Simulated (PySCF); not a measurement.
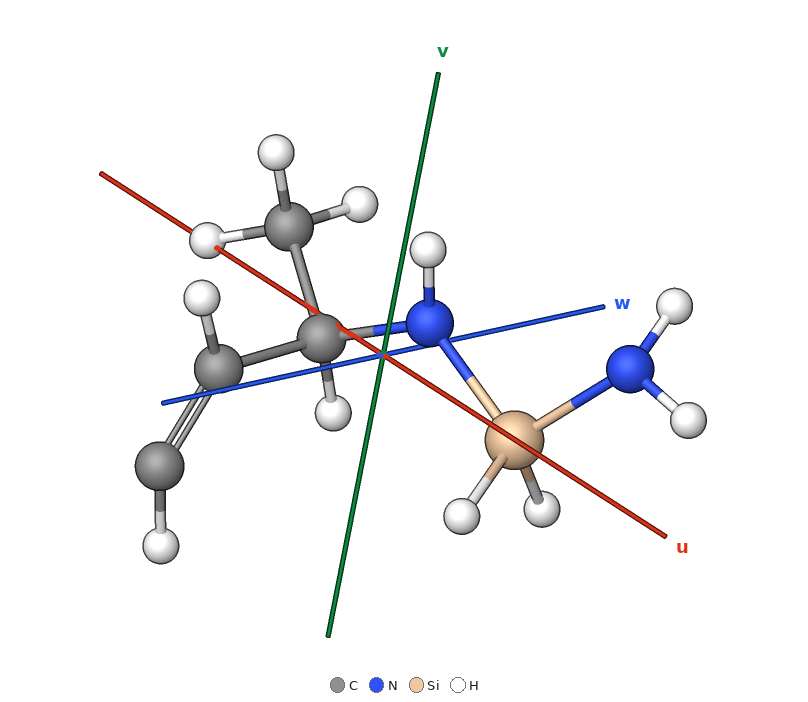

The lines u, v and w are the principal axes of the g tensor. Charge 0, doublet. The computed structure is the end point of a GFN2-xTB optimisation. No frequency run is at hand to confirm it as a minimum. Properties computed with UKS B3LYP, pcH-1 on C H N Si, non-relativistic, mean-field spin-orbit, GIAO (PySCF 2.14.0).

### Along which axis does g lie farthest from the free-electron value?

Along v: the shift is −399 ppm.

Give the principal values and shifts.

| axis | g | shift (ppm) |
| --- | --- | --- |
| u | 2.00271 | 391 |
| v | 2.00192 | −399 |
| w | 2.00220 | −117 |

The geometry is semi-empirical. Around Si such bond lengths and angles can be off by a tenth of an ångström or more and by several degrees, and values that hang on the shape move with them.

Time and hardware: the PySCF run behind this (18 atoms in its input) took 95 s on one thread of Arm Neoverse V2, with a peak memory of 1.1 GiB. The host was shared with other jobs, which can slow a run.
